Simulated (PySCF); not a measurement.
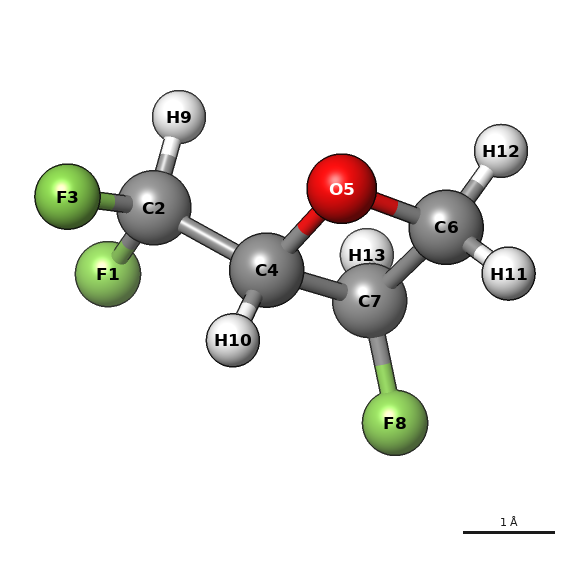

The view is orthographic, and the bar gives the scale. Geometry: a frame of a GFN2-xTB molecular-dynamics simulation, not a minimum.

Give an XYZ file in the frame of the picture: x to the right, y up, z towards the viewer, origin at the mean of the atomic positions.

```xyz
13
C4H5F3O
F   -2.15  -0.29  -1.27
C   -1.65   0.45  -0.23
F   -2.60   0.57   0.65
C   -0.40  -0.24   0.38
O    0.43   0.66   1.09
C    1.58   0.23   0.46
C    0.74  -0.58  -0.55
F    1.02  -1.93  -0.69
H   -1.37   1.45  -0.60
H   -0.77  -1.02   1.06
H    2.27  -0.28   1.12
H    2.19   1.07   0.08
H    0.71  -0.08  -1.51
```

Run time: the PBE0/pcSseg-1 NMR shielding run behind this (13 atoms in its input) took 47 s of wall time on one thread (processor not recorded).
